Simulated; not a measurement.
Run report: GaP, single-point calculation

GaP (F-43m, 2 atoms in the cell), computed with DFT, PBE, plane waves, PAW, no spin polarisation.

The structure was built on a prototype by a generator. The geometry comes from this level: r2SCAN (a point of a series of volumes). It belongs to a series of runs on one base structure; here: volume +8%. Figures and captions count atoms from 1; the log counts them from 0 in places.

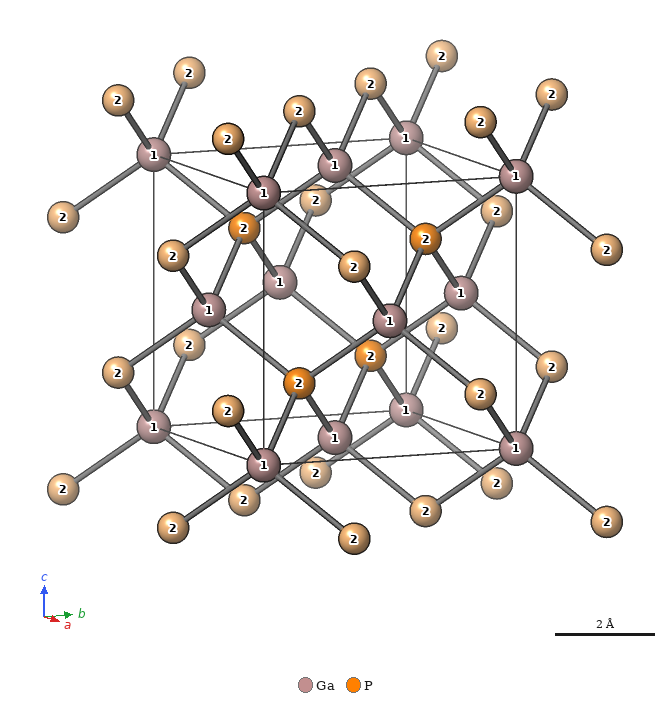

Figure 1. The structure (ball-and-stick view of the cell 4 times as large as that of the calculation, set on its symmetry axes, seen slightly off an axis; neighbours outside the cell are drawn fainter; atoms are numbered from 1 in the order of the input).

Input file:
```yaml
crystal:
  lattice:
    - [0.0, 2.7962203452, 2.7962203452]
    - [2.7962203452, 0.0, 2.7962203452]
    - [2.7962203452, 2.7962203452, 0.0]
  atoms:
    - { symbol: Ga, position: [0.0, 0.0, 0.0] }
    - { symbol: P, position: [0.25, 0.25, 0.25] }
kpoints:
  mp_grid: { grid: [4, 4, 4] }
hamiltonian:
  xc: pbe
scf:
  occupations: { method: fermi_dirac, width: 0.02 }
  n_extra_bands: 4
output:
  forces: true
  stress: true
  eigenvalues: true
basis:
  ecutwfc: 260
```

Launch command:
```bash
dft run input.yaml --threads 2 --pin off --max-ram 3686MiB --backend cpu --events-out ev --progress --plain --runs-dir out
```

The program's output:
```
Warning: basis.ecutwfc = 260 eV is below the records' recommended 420 eV, and the density's cutoff is lower with it unless basis.ecutrho_ratio is high enough to keep the records' density cutoff: compare with a run at a higher cutoff
scf.n_extra_bands = 4 over 9 filled bands (N_el = 18.0): the run solves 13 bands
Engine: dft, aarch64-unknown-linux-gnu
Pseudopotentials: kind: paw
Pseudopotential: Ga, paw, valence charge 13, recommended cutoff 420 eV (normal), Ga.paw
Pseudopotential: P, paw, valence charge 5, recommended cutoff 420 eV (normal), P.paw
Functional definition: PBE
  parameter kappa = 0.804
  parameter beta = 0.06672455060314922
  exchange = pbe_x(kappa = kappa, mu = beta*pi^2/3)
  correlation = pbe_c(beta = beta)
Crystal: 2 atoms, lattice volume = 43.726 Å³
Basis set: ecut = 260 eV, 411 PW (Γ), exchange–correlation on 48×48×48 points (8 copies of the dense FFT grid, shifted against one another)
Bands: 13, of which v1, the nominal top of the filled ones, is band 9 counted from 1 (8 counted from 0)
Symmetry: 24 space group operations
Space group: F-43m (ITA 216), of the structure as read, at distance tolerance 3.5e-5 Å
k-points: 8 of 64 (time reversal used)
Non-local potential: Ga, projectors of the file, l = 0: 2, l = 1: 2, l = 2: 3, l = 3: 1
Non-local potential: P, projectors of the file, l = 0: 2, l = 1: 2, l = 2: 2
PAW form: soft (Blöchl's): semilocal exchange-correlation on the pseudo side does not see the compensation charge
PAW one-centre angular grid: Ga, 590 points (default); XC on 64 Gauss nodes
PAW one-centre angular grid: P, 110 points (default); XC on 64 Gauss nodes
Initial density: superposition of atomic densities (neutral atoms: chi_scale 0, normalization atom), corrected by the library's trained network
Initial wavefunctions: pseudopotential atomic-orbital guess
Functional: x = pbe(κ = 0.804, μ = 0.2195149727645171), c = pbe(β = 0.06672455060314922)
SCF iter   1: F=—  HF=-4538.541900 eV  |F-HF|=—  |Δ(HF+E_count)|=         —  Δρ=4.51e-3  dr2=3.92e-3  ethr=1.77e-3  ⟨swp⟩=5.5  Hψ=623  notcnv=0
preconditioner: auto → none  [insulator: Δε(μ)=1.236 eV  Ē_g=15.116 eV  σ=0.020 eV  W_gap=1.00  n_scr=14 (ndim 8)  ℏωp=23.8 eV  f_vac=0.028  D(μ)=0.00/eV (n_scr^D=0)  ε∞_Penn≈3.5]
SCF iter   2: F=—  HF=-4538.457672 eV  |F-HF|=—  |Δ(HF+E_count)|=   8.42e-2  Δρ=9.96e-3  dr2=2.64e-2  ethr=2.18e-5  ⟨swp⟩=3.6  Hψ=369  notcnv=0
SCF iter   3: F=—  HF=-4538.452971 eV  |F-HF|=—  |Δ(HF+E_count)|=   4.70e-3  Δρ=3.14e-3  dr2=2.22e-3  ethr=2.18e-5  ⟨swp⟩=2.8  Hψ=218  notcnv=0
SCF iter   4: F=—  HF=-4538.452522 eV  |F-HF|=—  |Δ(HF+E_count)|=   4.50e-4  Δρ=7.20e-4  dr2=3.94e-4  ethr=1.23e-5  ⟨swp⟩=2.0  Hψ=208  notcnv=0
SCF iter   5: F=—  HF=-4538.452389 eV  |F-HF|=—  |Δ(HF+E_count)|=   1.32e-4  Δρ=1.14e-4  dr2=4.57e-6  ethr=2.19e-6  ⟨swp⟩=2.0  Hψ=137  notcnv=0
SCF iter   6: F=—  HF=-4538.452381 eV  |F-HF|=—  |Δ(HF+E_count)|=   8.71e-6  Δρ=1.09e-5  dr2=2.97e-8  ethr=5.56e-10  ⟨swp⟩=4.6  Hψ=572  notcnv=0
SCF iter   7: F=-4538.452381 eV  HF=-4538.452381 eV  |F-HF|=4.06e-10  |Δ(HF+E_count)|=   2.13e-8  Δρ=1.33e-6  dr2=4.87e-10  ethr=1.65e-10  ⟨swp⟩=2.0  Hψ=328  notcnv=0
SCF 1 converged in 7 iterations: F = -4538.452381 eV  dr2 = 4.87e-10
  greatest PAW one-centre occupation: 0.993 electrons in one spin orbital (limit 2), on the Ga atom at site 0 (counted from 0), in its partial waves of l = 2
```

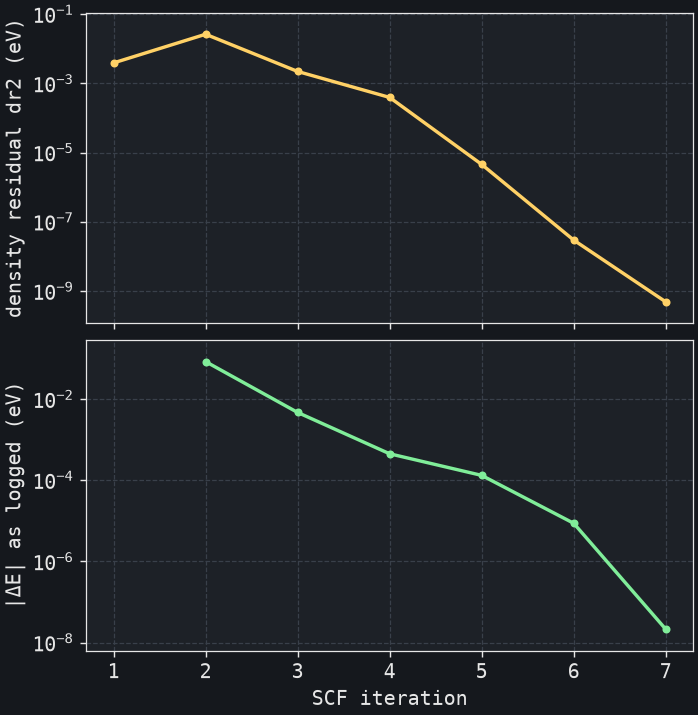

Figure 2. Convergence of the self-consistent field: density residual dr2 and size of the energy change against the SCF iteration. The residual comes down, with one marked jump up, by a factor of about 7, at step 2.

```
SCF converged after 7 iterations
Free energy (F): -4538.452381 eV
Harris-Foulkes:  -4538.452381 eV  (|F-HF|=4.06e-10)
Internal energy: -4538.452381 eV  (E = F + TS)
E sigma→0 (E₀):  -4538.452381 eV
Fermi energy:    6.807447 eV
--- Per-component energies (eV) ---
  E_band       = -79.265691
  E_kinetic    = 184.453940
  E_local      = -2258.192781  (includes V_loc(G=0)·N_el)
  E_nonlocal   = 472.072042
  E_hartree    = 1043.191869
  E_xc         = -129.308435
  E_vxc        = -117.091840  (∫ρ·V_xc dr)
  E_paw        = -2571.322544  (= ΣΔE_a)
  E_vpaw       = -446.873206  (= ΣTr[D̂ρ^β])
  E_aug_tail   = -0.017524  (compensation charges beyond the density's cutoff)
  E_ewald      = -1279.328948
  E_smearing   = -0.000000  (= −TS)
  E_closure    = 0.000000  (closes the sum)
  Σ components = -4538.452381   (vs F -4538.452381, Δ=0.00e0)
--- Forces (eV/Å), atoms counted from 1 ---
  atom   1  Ga     0.00000000     0.00000000     0.00000000
  atom   2  P     -0.00000000     0.00000000     0.00000000
  max |Σ_I F_I| component: 2.04e-16 eV/Å
--- Stress (GPa, compression-positive) ---
       -2.731974      -0.000000       0.000000
       -0.000000      -2.731974       0.000000
       -0.000000       0.000000      -2.731974
  P = ⅓ Tr σ = -2.7320 GPa (-27.320 kbar)
--- Band table (eV; the first three rows and the last of 8) ---
  k-point 0: bands = ["-9.0045", "-9.0045", "-9.0045", "-8.9628", "-8.9628", "-5.7375", "6.1776", "6.1776", "6.1776", "7.4154", "10.0750", "10.0750", "10.0750"]
  k-point 1: bands = ["-9.0461", "-8.9984", "-8.9984", "-8.9443", "-8.9443", "-5.0468", "2.4475", "5.5818", "5.5818", "8.0616", "10.8788", "10.8788", "12.1712"]
  k-point 2: bands = ["-9.0335", "-9.0126", "-9.0126", "-8.9416", "-8.9416", "-3.9250", "-0.0580", "5.1624", "5.1624", "7.6149", "10.9108", "10.9108", "14.2954"]
  k-point 7: bands = ["-9.0639", "-8.9993", "-8.9847", "-8.9694", "-8.9413", "-3.0485", "-0.0858", "2.9371", "3.1019", "10.6828", "10.8682", "12.0650", "12.3474"]
```

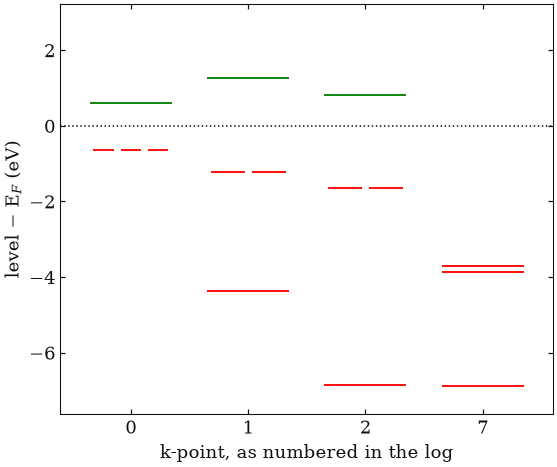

Figure 3. Kohn–Sham levels near the Fermi level (dotted) at the few k-points that the log prints; levels within 0.02 eV of each other stand side by side. Among these points the highest filled and lowest empty levels are 1.24 eV apart, which is the gap on the mesh.

Key numbers:

```json
{"quantity": "outcome", "value": "converged"}
{"quantity": "space group (tolerance 0.01 Å)", "value": "F-43m (216)"}
{"quantity": "electrons treated", "value": "18"}
{"quantity": "free energy", "value": "−4538.4524 eV"}
{"quantity": "Fermi energy", "value": "6.807 eV"}
{"quantity": "gap on the k-point mesh", "value": "1.24 eV"}
{"quantity": "pressure", "value": "−2.73 GPa"}
{"quantity": "largest force (length of the vector)", "value": "under 0.001 eV/Å"}
{"quantity": "hardware", "value": "2 threads of Arm Neoverse V2, 24 GiB of memory available, shared host"}
{"quantity": "peak memory", "value": "0.25 GiB"}
```

Warnings of the run: the cutoff is below the recommended one.

The PBE single point behind this (2 atoms in its input) took 0.35 s (wall time) on 2 threads of Arm Neoverse V2. The machine was shared, and the program was a development build.
